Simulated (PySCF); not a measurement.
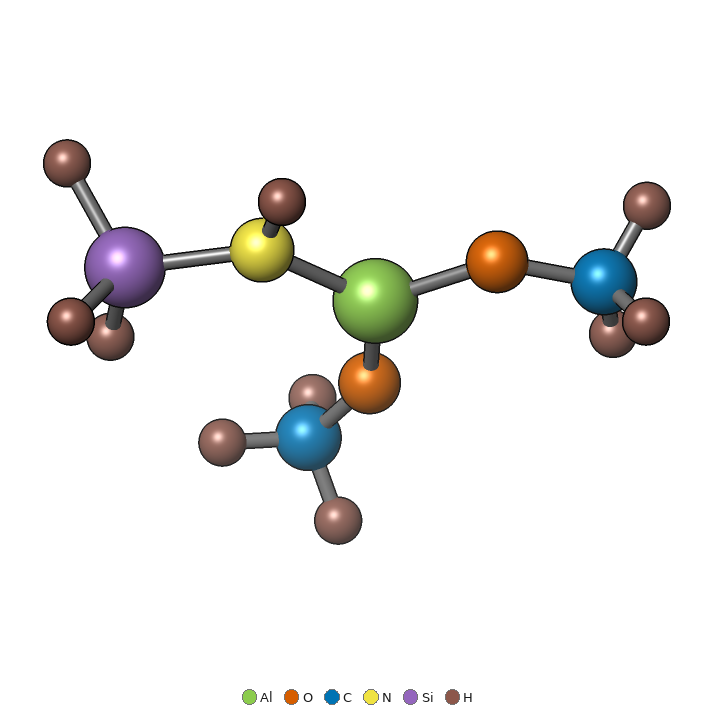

A ball-and-stick model of a molecule.

Identify the structure.

The molecule is C₂H₁₀AlNO₂Si. Coordination: 1 Al trigonal planar; 2 O bent; 2 C tetrahedral; 1 N trigonal planar; 1 Si tetrahedral.

More results for the same structure follow; atom numbers are the same in all pictures, views and colours differ. The geometry was computed by an optimisation with PBE0-D3(BJ)/def2-SVP. No frequency run is at hand to confirm it as a minimum.

### Dipole moment

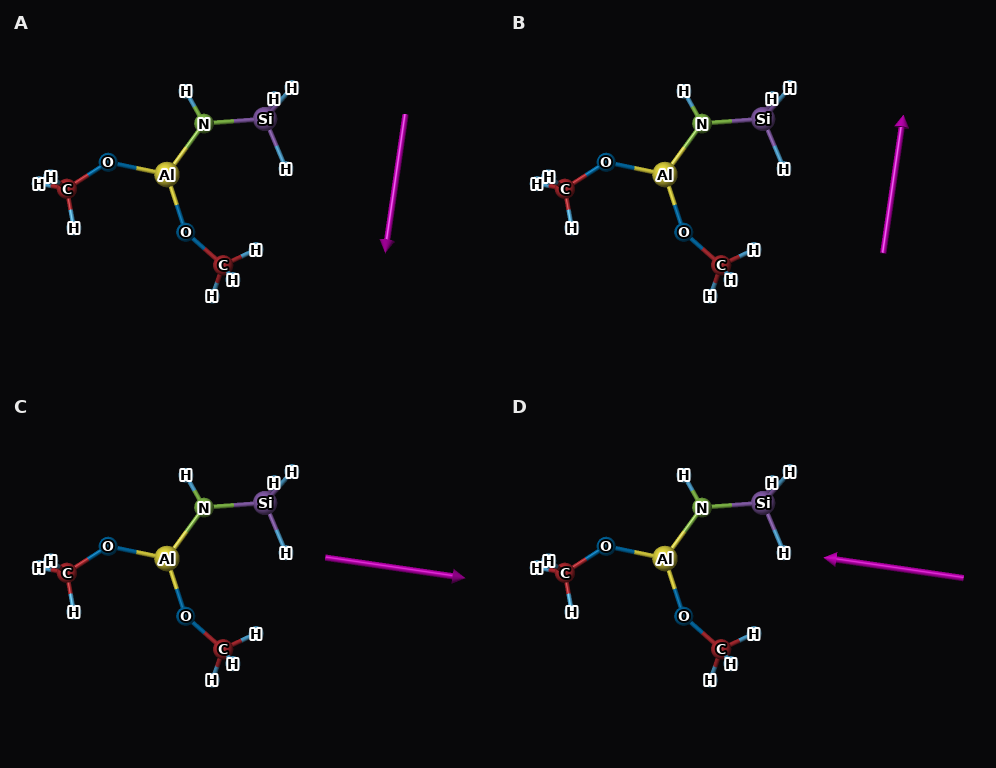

The same molecule four times, each with an arrow. No frequency run is at hand to confirm it as a minimum. Level of theory: CAM-B3LYP/def2-SVPD, gas phase (PySCF 2.14.0).

Which arrow points along the dipole moment, from the negative to the positive end?

Answer. A. The dipole moment is 0.46 D.

### NMR shielding

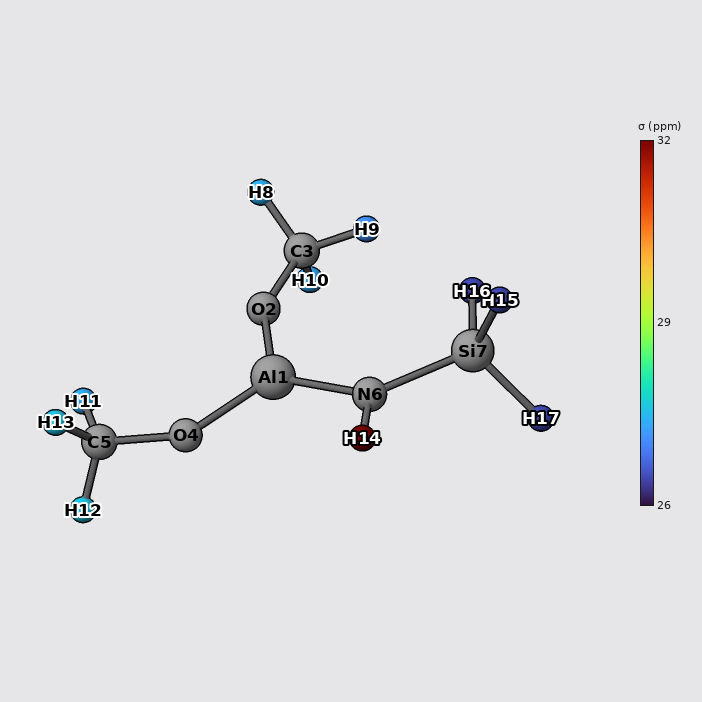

Atoms are coloured by their isotropic NMR shieldings (H only, the others grey). No frequency run is at hand to confirm it as a minimum. Properties computed with GIAO PBE0/pcSseg-1 (pcSseg-2 on Al) NMR shielding, non-relativistic, gas phase (PySCF 2.14.0).

Give the isotropic NMR shieldings of the H atoms atom by atom.

| atom | σ (ppm) |
| --- | --- |
| H8 | 27.42 |
| H9 | 27.10 |
| H10 | 27.37 |
| H11 | 27.36 |
| H12 | 27.60 |
| H13 | 27.59 |
| H14 | 31.99 |
| H15 | 26.49 |
| H16 | 26.47 |
| H17 | 26.48 |

### Core levels

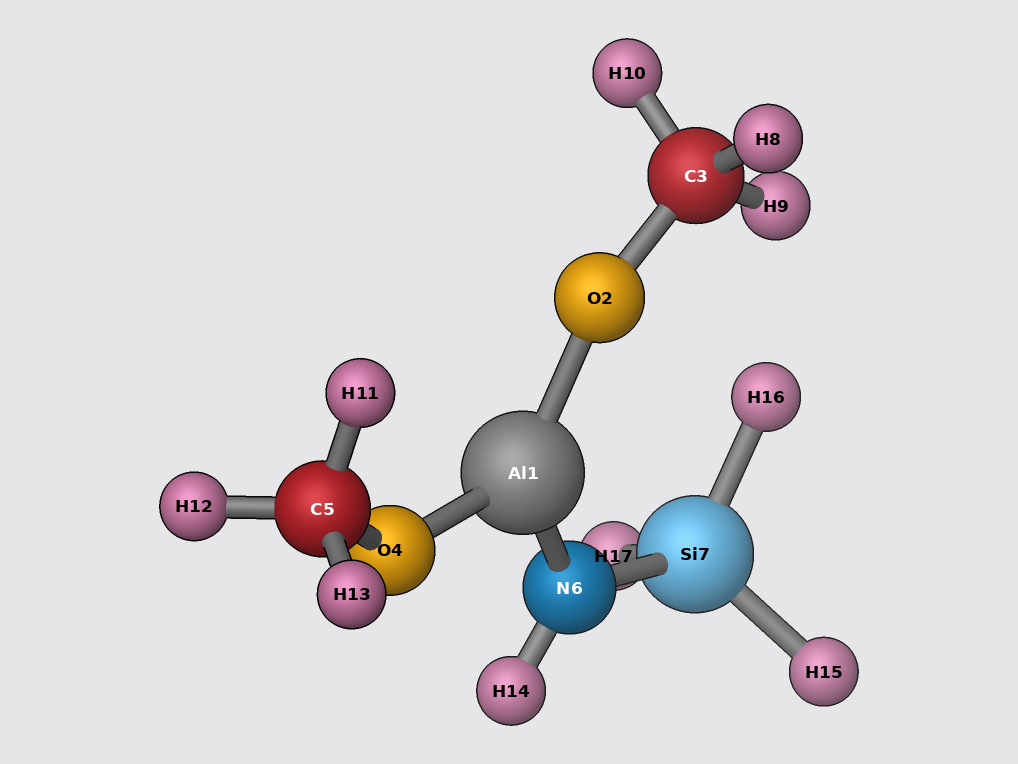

No frequency run is at hand to confirm it as a minimum. Properties computed with delta-SCF UKS SCAN, pcX-2 on the ionised atom (unc-x2c-TZVPall on a metal), pcseg-1 elsewhere, spin-free X2C (PySCF 2.14.0).

Give the core-electron binding energies (to vacuum; p and d levels without spin–orbit splitting) of Al1 1s, Al1 2p, O2 1s, C3 1s, N6 1s, Si7 1s, Si7 2p.

```json
{"atom": "Al1", "level": "1s", "binding energy (eV)": "1567.0"}
{"atom": "Al1", "level": "2p", "binding energy (eV)": "80.5"}
{"atom": "O2", "level": "1s", "binding energy (eV)": "537.5"}
{"atom": "C3", "level": "1s", "binding energy (eV)": "292.3"}
{"atom": "N6", "level": "1s", "binding energy (eV)": "403.9"}
{"atom": "Si7", "level": "1s", "binding energy (eV)": "1846.8"}
{"atom": "Si7", "level": "2p", "binding energy (eV)": "107.1"}
```

Time and hardware: 4 timed runs behind this (inputs of 17 atoms) took 1.8 to 7.6 min of wall time each, on one thread of Intel Xeon at 2.5 GHz. Of these: PBE0/pcSseg-1 Al:pcSseg-2 NMR shielding, 1.8 min; TDDFT CAM-B3LYP/def2-SVPD, 3.1 min; PBE0-D3(BJ)/def2-SVP geometry optimisation, 7.6 min. The times give a sense of scale, and aren't a controlled comparison. The hosts were shared with other jobs.
